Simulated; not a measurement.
## CdSe (F-43m): thermal expansion under pressure

Wanted: expansion, heat capacity and stiffness of CdSe along isobars. The starting cell is a computed one from a database.

Calculated with an electronic-structure code; DFT RPBE, scalar-relativistic, plane waves, PAW.

## Step 1: Starting point

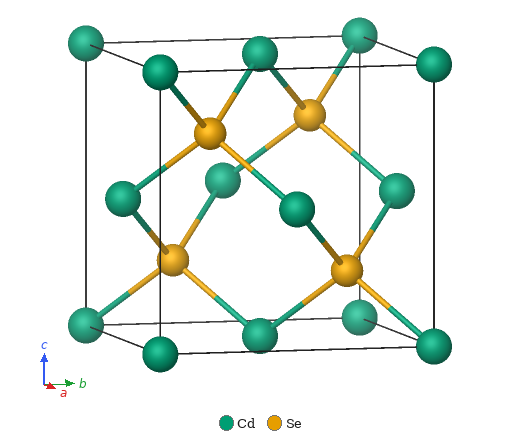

The starting structure, seen slightly off an axis (cadmium teal, selenium orange). This picture shows the conventional cell, with its axes. Bonds to atoms that aren't drawn are left out. Some periodic images of atoms are drawn too.

## Step 2: Probe on a coarse mesh

Before spending time, one coarse run tells the gap and the pressure of the starting cell.

Input file input.yaml:

```yaml
crystal:
  lattice:
    - [0.0, 3.0702711986, 3.0702711986]
    - [3.0702711986, 0.0, 3.0702711986]
    - [3.0702711986, 3.0702711986, 0.0]
  atoms:
    - { symbol: Cd, position: [0.0, 0.0, 0.0] }
    - { symbol: Se, position: [0.75, 0.75, 0.75] }
kpoints:
  mp_grid: { grid: [6, 6, 6] }
hamiltonian:
  xc: rpbe
scf:
  occupations: { method: gaussian, width: 0.1 }
  lower_state_search: "off"
output:
  forces: true
  stress: true
  eigenvalues: true
```

Command:

```sh
$ dft run input.yaml --threads 8 --pin off --max-ram 16384MiB --backend cpu --events-out ev --progress --plain --runs-dir out
```

Numbers of over 12 decimals in the logs are rounded to 6 here.

Log:

```text
Engine: dft, aarch64-unknown-linux-gnu
Pseudopotentials: kind: paw
Pseudopotential: Cd, paw, valence charge 20, recommended cutoff 420 eV (normal), Cd.paw
Pseudopotential: Se, paw, valence charge 16, recommended cutoff 420 eV (normal), Se.paw
Functional definition: RPBE
  parameter kappa = 0.804
  parameter beta = 0.066725
  exchange = rpbe_x(kappa = kappa, mu = beta*pi^2/3)
  correlation = pbe_c(beta = beta)
Crystal: 2 atoms, lattice volume = 57.884 Å³
Basis set: ecut = 420 eV, 1139 PW (Γ), exchange–correlation on 60×60×60 points (8 copies of the dense FFT grid, shifted against one another)
Bands: 22, of which v1, the nominal top of the filled ones, is band 18 counted from 1 (17 counted from 0)
Symmetry: 24 space group operations
Space group: F-43m (ITA 216), of the structure as read, at distance tolerance 3.9e-5 Å
k-points: 16 of 216 (time reversal used)
Non-local potential: Cd, projectors of the file, l = 0: 3, l = 1: 2, l = 2: 2, l = 3: 1
Non-local potential: Se, projectors of the file, l = 0: 2, l = 1: 2, l = 2: 3, l = 3: 1
PAW form: soft (Blöchl's): semilocal exchange-correlation on the pseudo side does not see the compensation charge
PAW frozen core: Cd, regenerated for the run's functional, and the local potential with it (the file was generated under x = pbe(κ = 0.804, μ = 0.219515), c = pbe(β = 0.066725))
PAW frozen core: Se, regenerated for the run's functional, and the local potential with it (the file was generated under x = pbe(κ = 0.804, μ = 0.219515), c = pbe(β = 0.066725))
PAW one-centre angular grid: Cd, 590 points (default); XC on 64 Gauss nodes
PAW one-centre angular grid: Se, 590 points (default); XC on 64 Gauss nodes
Initial density: superposition of atomic densities (neutral atoms: chi_scale 0, normalization atom), corrected by the library's trained network
Initial wavefunctions: pseudopotential atomic-orbital guess
Functional: x = rpbe, c = pbe(β = 0.066725)
SCF iter   1: F=—  HF=-13739.114425 eV  |F-HF|=—  |Δ(HF+E_count)|=         —  Δρ=2.77e-3  dr2=3.37e-3  ethr=1.77e-3  ⟨swp⟩=5.5  Hψ=1494  notcnv=0
preconditioner: auto → none  [insulator: Δε(μ)=0.725 eV  Ē_g=12.167 eV  σ=0.100 eV  W_gap=1.00  n_scr=14 (ndim 8)  ℏωp=20.7 eV  f_vac=0.215  D(μ)=0.00/eV (n_scr^D=0)  ε∞_Penn≈3.9]
SCF iter   2: F=—  HF=-13739.114338 eV  |F-HF|=—  |Δ(HF+E_count)|=   8.67e-5  Δρ=9.83e-4  dr2=3.29e-4  ethr=9.36e-6  ⟨swp⟩=2.2  Hψ=735  notcnv=0
SCF iter   3: F=—  HF=-13739.114347 eV  |F-HF|=—  |Δ(HF+E_count)|=   8.64e-6  Δρ=4.56e-4  dr2=6.60e-5  ethr=9.14e-7  ⟨swp⟩=2.0  Hψ=480  notcnv=0
SCF iter   4: F=—  HF=-13739.114375 eV  |F-HF|=—  |Δ(HF+E_count)|=   2.77e-5  Δρ=1.84e-4  dr2=2.26e-5  ethr=1.83e-7  ⟨swp⟩=3.0  Hψ=576  notcnv=0
SCF iter   5: F=—  HF=-13739.114377 eV  |F-HF|=—  |Δ(HF+E_count)|=   1.91e-6  Δρ=4.10e-5  dr2=1.16e-6  ethr=6.27e-8  ⟨swp⟩=2.0  Hψ=496  notcnv=0
SCF iter   6: F=-13739.114377 eV  HF=-13739.114377 eV  |F-HF|=4.73e-8  |Δ(HF+E_count)|=   3.88e-7  Δρ=7.93e-6  dr2=3.03e-8  ethr=2.78e-10  ⟨swp⟩=3.0  Hψ=1390  notcnv=0
SCF 1 converged in 6 iterations: F = -13739.114377 eV  dr2 = 3.03e-8
  greatest PAW one-centre occupation: 1.000 electrons in one spin orbital (limit 2), on the Cd atom at site 0 (counted from 0), in its partial waves of l = 0
SCF converged after 6 iterations
Free energy (F): -13739.114377 eV
Harris-Foulkes:  -13739.114377 eV  (|F-HF|=4.73e-8)
Internal energy: -13739.114377 eV  (E = F + TS)
E sigma→0 (E₀):  -13739.114377 eV
Fermi energy:    7.567944 eV
--- Per-component energies (eV) ---
  E_band       = -896.824823
  E_kinetic    = 623.467982
  E_local      = -6441.495909  (includes V_loc(G=0)·N_el)
  E_nonlocal   = -564.996606
  E_hartree    = 3062.457613
  E_xc         = -281.476457
  E_vxc        = -319.659779  (∫ρ·V_xc dr)
  E_paw        = -6008.397266  (= ΣΔE_a)
  E_vpaw       = -319.048306  (= ΣTr[D̂ρ^β])
  E_aug_tail   = -0.000603  (compensation charges beyond the density's cutoff)
  E_ewald      = -4128.286353
  E_core_change = -0.386779  (= ΣΔE_core)
  E_smearing   = -0.000000  (= −TS)
  E_closure    = -0.000000  (closes the sum)
  Σ components = -13739.114377   (vs F -13739.114377, Δ=0.00e0)
--- Forces (eV/Å), atoms counted from 1 ---
  atom   1  Cd    -0.00000000     0.00000000     0.00000000
  atom   2  Se     0.00000000    -0.00000000    -0.00000000
  max |Σ_I F_I| component: 8.33e-17 eV/Å
--- Stress (GPa, compression-positive) ---
        3.199869       0.000000      -0.000000
        0.000000       3.199869       0.000000
        0.000000       0.000000       3.199869
  P = ⅓ Tr σ = 3.1999 GPa (31.999 kbar)
--- Band table (eV; the first three rows and the last of 16) ---
  k-point 0: bands = [... 14 lower, -0.3056, 7.1978, 7.1978, 7.1978, 7.9234, 13.2164, 13.2164, 13.2164]
  k-point 1: bands = [... 14 lower, -0.3062, 5.5869, 7.0024, 7.0024, 9.1770, 13.0037, 13.5266, 13.5266]
  k-point 2: bands = [... 14 lower, -0.2766, 3.8505, 6.6547, 6.6547, 9.6962, 13.7790, 13.7790, 13.8562]
  k-point 15: bands = [... 14 lower, 0.1214, 3.3664, 5.1971, 5.2240, 11.7505, 11.8222, 14.8261, 15.3759]
```

The job ended after 1 s (8 threads of Arm Neoverse V1, shared host; peak memory 0.37 GiB; 2.8 s of CPU time).

The column dr2 measures how far the density is from self-consistency, as an energy; F and HF (Harris–Foulkes) agree once it is small.

Numbers from this step:

| Item | Value |
| --- | --- |
| pressure | 3.200 GPa |
| volume per atom | 28.94 Å³/atom |
| gap on the k-mesh | 0.7256 eV |

The start is under 3.2 GPa at this level and looks like an insulator or semiconductor on this mesh.

## Step 3: Finding the static equilibrium

Phonons are second derivatives about a minimum, so cell and atoms are relaxed first, inside the symmetry of the start.

input.yaml, the sections that differ from step 2:

```yaml
kpoints:
  mp_grid: { grid: [8, 8, 8] }
scf:
  occupations: { method: gaussian, width: 0.02 }
  lower_state_search: "off"
relax:
  adjacent_minimum: "off"
  f_tol: 0.005
  max_steps: 80
  cell: { stress_tol: 0.05 }
# crystal, hamiltonian, output: as in step 2
```

Log:

```text
[...]
Crystal: 2 atoms, lattice volume = 57.884 Å³
Basis set: ecut = 420 eV, 1139 PW (Γ), exchange–correlation on 60×60×60 points (8 copies of the dense FFT grid, shifted against one another)
Bands: 22, of which v1, the nominal top of the filled ones, is band 18 counted from 1 (17 counted from 0)
Symmetry: 24 space group operations
[...]
k-points: 29 of 512 (time reversal used)
[...]
SCF iter   1: F=—  HF=-13739.117650 eV  |F-HF|=—  |Δ(HF+E_count)|=         —  Δρ=2.72e-3  dr2=3.24e-3  ethr=1.77e-3  ⟨swp⟩=6.0  Hψ=2766  notcnv=0
[...]
SCF iter   6: F=-13739.117661 eV  HF=-13739.117661 eV  |F-HF|=4.85e-8  |Δ(HF+E_count)|=   3.26e-7  Δρ=7.13e-6  dr2=2.19e-8  ethr=2.78e-10  ⟨swp⟩=5.2  Hψ=2708  notcnv=0
SCF 1 converged in 6 iterations: F = -13739.117661 eV  dr2 = 2.19e-8
[...]
relax step   1: F+E_penalty+E_count = -13739.11766126 eV  Δ(F+E_penalty+E_count) = +0.000e0 eV  max|allowed force component| = 9.946e-17 eV/Å  Δτ_max = 0.0000 Å  P = +3.190 GPa  Ω = 57.884 Å³  (6 SCF iters, dr2 threshold 1.00e-7 eV, accepted)
Crystal: 2 atoms, lattice volume = 62.961 Å³
Basis set: ecut = 420 eV, 1243 PW (Γ), exchange–correlation on 60×60×60 points (8 copies of the dense FFT grid, shifted against one another)
[...]
iter 1 solved again at ethr=2.05e-5 eV; its pass at ethr=3.10e-3 eV (dr2=7.37e-3 eV) is discarded
[...]
SCF iter   6: F=-13739.153963 eV  HF=-13739.153963 eV  |F-HF|=2.43e-8  |Δ(HF+E_count)|=   1.99e-6  Δρ=4.01e-6  dr2=1.05e-8  ethr=5.56e-10  ⟨swp⟩=6.9  Hψ=3045  notcnv=0
SCF 2 converged in 6 iterations: F = -13739.153963 eV  dr2 = 1.05e-8
relax step   2: F+E_penalty+E_count = -13739.15396337 eV  Δ(F+E_penalty+E_count) = -3.630e-2 eV  max|allowed force component| = 4.048e-17 eV/Å  Δτ_max = 0.0000 Å  P = -0.543 GPa  Ω = 62.961 Å³  energy of the carried Pulay correction = -1.029e-3 eV  (6 SCF iters, dr2 threshold 2.00e-7 eV, accepted)
Crystal: 2 atoms, lattice volume = 62.168 Å³
[...]
SCF iter   4: F=-13739.155641 eV  HF=-13739.155641 eV  |F-HF|=1.42e-7  |Δ(HF+E_count)|=   1.63e-6  Δρ=1.55e-5  dr2=1.13e-7  ethr=5.56e-10  ⟨swp⟩=4.1  Hψ=3170  notcnv=0
SCF 3 converged in 4 iterations: F = -13739.155641 eV  dr2 = 1.13e-7
relax step   3: F+E_penalty+E_count = -13739.15564071 eV  Δ(F+E_penalty+E_count) = -1.677e-3 eV  max|allowed force component| = 3.354e-17 eV/Å  Δτ_max = 0.0000 Å  P = -0.068 GPa  Ω = 62.168 Å³  energy of the carried Pulay correction = -8.773e-4 eV  (4 SCF iters, dr2 threshold 2.00e-7 eV, accepted)
[...]
relax step   4: F+E_penalty+E_count = -13739.15568442 eV  Δ(F+E_penalty+E_count) = -4.371e-5 eV  max|allowed force component| = 4.106e-17 eV/Å  Δτ_max = 0.0000 Å  P = -0.003 GPa  Ω = 62.063 Å³  energy of the carried Pulay correction = -8.571e-4 eV  (5 SCF iters, dr2 threshold 1.16e-8 eV, accepted)
[...]
SCF iter   8: F=-13739.156438 eV  HF=-13739.156438 eV  |F-HF|=3.64e-11  |Δ(HF+E_count)|=   2.71e-9  Δρ=9.13e-8  dr2=1.06e-11  ethr=1.00e-12  ⟨swp⟩=6.1  Hψ=2635  notcnv=0
SCF 5 converged in 8 iterations: F = -13739.156438 eV  dr2 = 1.06e-11
relax step   5: F+E_penalty+E_count = -13739.15643847 eV  Δ(F+E_penalty+E_count) = -7.541e-4 eV  max|allowed force component| = 4.742e-17 eV/Å  Δτ_max = 0.0000 Å  P = -0.012 GPa  Ω = 62.063 Å³  stress off target by 1.22e-2 GPa  SCF on the basis re-selected at this cell (its energy is not comparable with the rows above)  (8 SCF iters)
basis re-selected at this cell: Δ(F+E_penalty+E_count) = -7.541e-4 eV, ΔP = -0.009 GPa vs the last step (what re-selecting the basis moved, of the pressure what is left beyond the Pulay correction that the steps carried, after the strain that the cell walked since its last selection, with what the two solves' SCF thresholds leave and, on support functions, any second-order correction that the steps lacked; it is no m [...]
SCF converged after 8 iterations
Free energy (F): -13739.156438 eV
[...]
Internal energy: -13739.156438 eV  (E = F + TS)
E sigma→0 (E₀):  -13739.156438 eV
Fermi energy:    6.556561 eV
[...]
--- Stress (GPa, compression-positive) ---
       -0.012201      -0.000000      -0.000000
       -0.000000      -0.012201      -0.000000
       -0.000000       0.000000      -0.012201
  P = ⅓ Tr σ = -0.0122 GPa (-0.122 kbar)
--- Band table (eV; the first three rows and the last of 29) ---
  k-point 0: bands = [... 14 lower, -1.1203, 6.2659, 6.2659, 6.2659, 6.8464, 12.2687, 12.2687, 12.2687]
  k-point 1: bands = [... 14 lower, -1.1208, 5.1789, 6.1649, 6.1649, 7.7836, 12.0603, 12.4451, 12.4451]
  k-point 2: bands = [... 14 lower, -1.1182, 3.9010, 5.9394, 5.9394, 8.4950, 12.2160, 12.7349, 12.7349]
  k-point 28: bands = [... 14 lower, -0.7498, 2.7640, 4.4150, 4.4855, 10.9276, 11.6507, 12.6751, 14.0506]
--- Relaxed structure (4 steps of the walk, 4 accepted, 1 SCFs on fresh bases) ---
  F+E_penalty+E_count = -13739.15643847 eV   max|allowed force component| = 4.742e-17 eV/Å   (the final SCF, on the basis selected at the relaxed cell)
  cell:  # Å, volume = 62.0631 Å³
    - [0, 3.142445, 3.142445]
    - [3.142445, 0, 3.142445]
    - [3.142445, 3.142445, 0]
  atoms:
    - { symbol: Cd, position: [0, 0, 0] }
    - { symbol: Se, position: [0.75, 0.75, 0.75] }
```

Run time: 3.5 s. Hardware: 8 threads; peak memory 0.45 GiB; 22 s of CPU time.

The steps of the relaxation:

```csv
step,energy less that of the first step (eV),largest force component (eV/Å),pressure (GPa),volume (Å³)
1,0.0000,0.0000,3.19,57.88
2,-0.0363,0.0000,-0.54,62.96
3,-0.0380,0.0000,-0.07,62.17
4,-0.0380,0.0000,0.00,62.06
5*,-0.0388,0.0000,-0.01,62.06
```

Relaxation steps marked * repeat the geometry before them on a plane-wave basis chosen anew for their cell, so energy and pressure can jump there.

The run keeps the 24 symmetry operations that it works with, so distortions that break them were not tested.

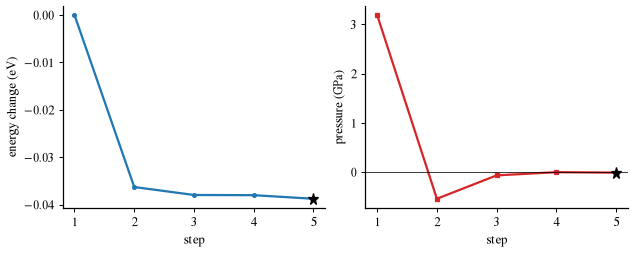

Energy and pressure along the relaxation. Stars mark steps on a basis chosen anew.

```csv
"conventional cell, symmetrised",before,after,change
a (Å),6.141,6.285,+2.4 %
b (Å),6.141,6.285,+2.4 %
c (Å),6.141,6.285,+2.4 %
volume (Å³/atom),28.94,31.03,+7.2 %
```

The relaxed structure:

```cif
data_structure
_symmetry_space_group_name_H-M 'P 1'
_symmetry_Int_Tables_number 1
_cell_length_a 4.4441
_cell_length_b 4.4441
_cell_length_c 4.4441
_cell_angle_alpha 60.000
_cell_angle_beta 60.000
_cell_angle_gamma 60.000
_cell_volume 62.06
loop_
_atom_site_label
_atom_site_type_symbol
_atom_site_fract_x
_atom_site_fract_y
_atom_site_fract_z
_atom_site_occupancy
Cd1 Cd 0.00000 0.00000 0.00000 1
Se2 Se 0.75000 0.75000 0.75000 1
```

Numbers from this step:

| Property | Result |
| --- | --- |
| pressure | -0.01220 GPa |
| gap on the k-mesh | 0.5805 eV |
| volume per atom | 31.03 Å³/atom |

The relaxation ends with a pressure of -0.01 GPa.

## Step 4: A second relaxation

The relaxation is run once more from where the first one ended, as the script does after a large change of volume or of the gap, with mesh and occupations reviewed.

input.yaml, the sections that differ from step 3:

```yaml
crystal:
  lattice:
    - [0.0, 3.1424453727, 3.1424453727]
    - [3.1424453727, 0.0, 3.1424453727]
    - [3.1424453727, 3.1424453727, 0.0]
  atoms:
    - { symbol: Cd, position: [0.0, 0.0, 0.0] }
    - { symbol: Se, position: [0.75, 0.75, 0.75] }
kpoints:
  mp_grid: { grid: [10, 10, 10] }
output:
  forces: true
  stress: true
  eigenvalues: true
  write_density: true
  write_potential: true
  elf: true
  volumetric_format: npy
# hamiltonian, scf, relax: as in step 3
```

Log:

```text
[...]
Crystal: 2 atoms, lattice volume = 62.063 Å³
Basis set: ecut = 420 eV, 1243 PW (Γ), exchange–correlation on 60×60×60 points (8 copies of the dense FFT grid, shifted against one another)
Bands: 22, of which v1, the nominal top of the filled ones, is band 18 counted from 1 (17 counted from 0)
Symmetry: 24 space group operations
[...]
k-points: 47 of 1000 (time reversal used)
[...]
SCF iter   1: F=—  HF=-13739.156912 eV  |F-HF|=—  |Δ(HF+E_count)|=         —  Δρ=2.59e-3  dr2=3.16e-3  ethr=1.77e-3  ⟨swp⟩=5.9  Hψ=4488  notcnv=0
[...]
SCF iter   6: F=-13739.156939 eV  HF=-13739.156939 eV  |F-HF|=8.93e-8  |Δ(HF+E_count)|=   8.04e-7  Δρ=6.22e-6  dr2=1.94e-8  ethr=2.78e-10  ⟨swp⟩=6.0  Hψ=6283  notcnv=0
SCF 1 converged in 6 iterations: F = -13739.156939 eV  dr2 = 1.94e-8
[...]
relax step   1: F+E_penalty+E_count = -13739.15693898 eV  Δ(F+E_penalty+E_count) = +0.000e0 eV  max|allowed force component| = 1.064e-16 eV/Å  Δτ_max = 0.0000 Å  P = -0.012 GPa  Ω = 62.063 Å³  (6 SCF iters, dr2 threshold 1.00e-7 eV, accepted)
[...]
SCF iter   5: F=-13739.156939 eV  HF=-13739.156939 eV  |F-HF|=1.02e-10  |Δ(HF+E_count)|=  2.47e-10  Δρ=1.07e-7  dr2=7.89e-12  ethr=1.00e-12  ⟨swp⟩=5.7  Hψ=4264  notcnv=0
SCF 2 converged in 5 iterations: F = -13739.156939 eV  dr2 = 7.89e-12
relax step   2: F+E_penalty+E_count = -13739.15693900 eV  Δ(F+E_penalty+E_count) = -2.787e-8 eV  max|allowed force component| = 1.110e-16 eV/Å  Δτ_max = 0.0000 Å  P = -0.012 GPa  Ω = 62.063 Å³  stress off target by 1.20e-2 GPa  SCF on the basis re-selected at this cell (its energy is not comparable with the rows above)  (5 SCF iters)
[...]
SCF converged after 5 iterations
Free energy (F): -13739.156939 eV
[...]
Internal energy: -13739.156939 eV  (E = F + TS)
E sigma→0 (E₀):  -13739.156939 eV
Fermi energy:    6.556100 eV
[...]
--- Stress (GPa, compression-positive) ---
       -0.012007       0.000000      -0.000000
        0.000000      -0.012007       0.000000
       -0.000000       0.000000      -0.012007
  P = ⅓ Tr σ = -0.0120 GPa (-0.120 kbar)
--- Band table (eV; the first three rows and the last of 47) ---
  k-point 0: bands = [... 14 lower, -1.1202, 6.2653, 6.2653, 6.2653, 6.8461, 12.2686, 12.2686, 12.2686]
  k-point 1: bands = [... 14 lower, -1.1205, 5.4417, 6.1989, 6.1989, 7.5770, 12.1089, 12.3866, 12.3866]
  k-point 2: bands = [... 14 lower, -1.1199, 4.3953, 6.0345, 6.0345, 8.2853, 12.0523, 12.6351, 12.6351]
  k-point 46: bands = [... 14 lower, -0.7570, 2.7527, 4.4459, 4.5082, 10.8201, 11.2509, 13.1597, 14.1691]
--- Relaxed structure (1 steps of the walk, 1 accepted, 1 SCFs on fresh bases) ---
[...]
cell:  # Å, volume = 62.0631 Å³
    - [0.0, 3.1424453727, 3.1424453727]
    - [3.1424453727, 0.0, 3.1424453727]
    - [3.1424453727, 3.1424453727, 0.0]
  atoms:
    - { symbol: Cd, position: [0.0, 0.0, 0.0] }
    - { symbol: Se, position: [0.750000, 0.750000, 0.750000] }
```

Run time: 2.4 s. Hardware: 8 threads; peak memory 0.49 GiB; 16 s of CPU time.

Little changed from the start: no atom moved by 0.005 Å and no cell edge by 0.1 %.

Numbers from this step:

```yaml
pressure: -0.01201 GPa
gap_on_the_k_mesh: 0.5808 eV
```

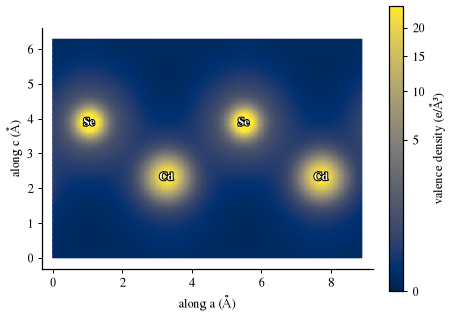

Valence density in the ac plane of a cell with a along [110], b along [-110] and c along [001] of the cube at fractional y = 0.000, with atoms of Cd and Se within 0.2 Å of it. It is the smooth field of the valence electrons, not physical close to the nuclei. The map starts off the cell's origin, so that atoms lie inside it. The colour scale is stretched toward low values.

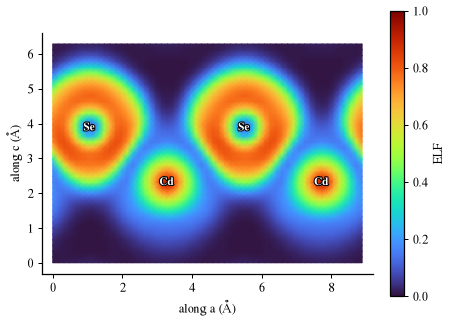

ELF in the ac plane of a cell with a along [110], b along [-110] and c along [001] of the cube at fractional y = 0.000, with atoms of Cd and Se within 0.2 Å of it. It is the smooth field of the valence electrons, not physical close to the nuclei. The map starts off the cell's origin, so that atoms lie inside it.

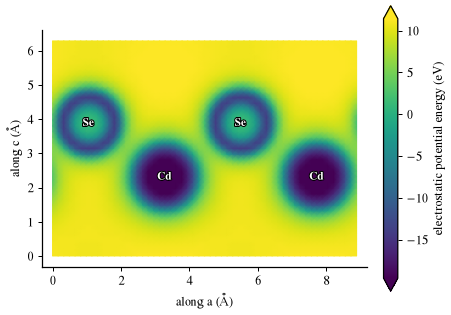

Electrostatic potential energy in the ac plane of a cell with a along [110], b along [-110] and c along [001] of the cube at fractional y = 0.000, with atoms of Cd and Se within 0.2 Å of it. With pseudopotentials it is smooth inside the atoms' cores, unlike the true potential. The map starts off the cell's origin, so that atoms lie inside it.

## Step 5: Relaxing to small residual forces and stress

The relaxation is repeated with tighter thresholds on force and stress, since phonons are sensitive to what is left; a change of mesh or smearing in the input moves the cell too.

input.yaml, the sections that differ from step 4:

```yaml
kpoints:
  mp_grid: { grid: [12, 12, 12] }
scf:
  occupations: { method: fixed }
  lower_state_search: "off"
output:
  forces: true
  stress: true
  eigenvalues: true
relax:
  adjacent_minimum: "off"
  f_tol: 0.001
  max_steps: 60
  cell: { stress_tol: 0.01 }
# crystal, hamiltonian: as in step 4
```

Log:

```text
[...]
Crystal: 2 atoms, lattice volume = 62.063 Å³
Basis set: ecut = 420 eV, 1243 PW (Γ), exchange–correlation on 60×60×60 points (8 copies of the dense FFT grid, shifted against one another)
Bands: 22, of which v1, the nominal top of the filled ones, is band 18 counted from 1 (17 counted from 0)
Symmetry: 24 space group operations
[...]
k-points: 72 of 1728 (time reversal used)
[...]
k-point 71: bands = [... 14 lower, -0.7448, 2.7669, 4.4180, 4.4884, 10.9338, 11.6550, 12.6805, 14.0549]
--- Relaxed structure (2 steps of the walk, 2 accepted, 1 SCFs on fresh bases) ---
[...]
cell:  # Å, volume = 62.0392 Å³
    - [0, 3.142042, 3.142042]
    - [3.142042, 0, 3.142042]
    - [3.142042, 3.142042, 0]
  atoms:
    - { symbol: Cd, position: [0, 0, 0] }
    - { symbol: Se, position: [0.750000, 0.750000, 0.750000] }
[key lines of the parts left out:]
SCF converged after 5 iterations
Free energy (F): -13739.157049 eV
Fermi energy:    6.270057 eV
P = ⅓ Tr σ = 0.0035 GPa (0.035 kbar)
```

Wall time 4.6 s (8 threads); peak memory 0.51 GiB; 33 s of CPU time.

Little changed from the start: no atom moved by 0.005 Å and no cell edge by 0.1 %.

Numbers from this step:

```yaml
pressure: 0.003474 GPa
gap_on_the_k_mesh: 0.5817 eV
volume_per_atom: 31.02 Å³/atom
```

The residual pressure is 0.0035 GPa, small enough for phonons.

(Part 1 of 3 ends here.)

[Logs are printed without paths, hosts, clocks, repeated set-up lines and the standing remarks that a program may print on its own settings, such as how far it seeks lower states.]

[Hosts, paths, dates, database ids (printed as entryN), source tags and the programs' standing remarks are cut or masked in the printed files.]

[A step with changed settings may run another functional than the one named; its input shows which.]
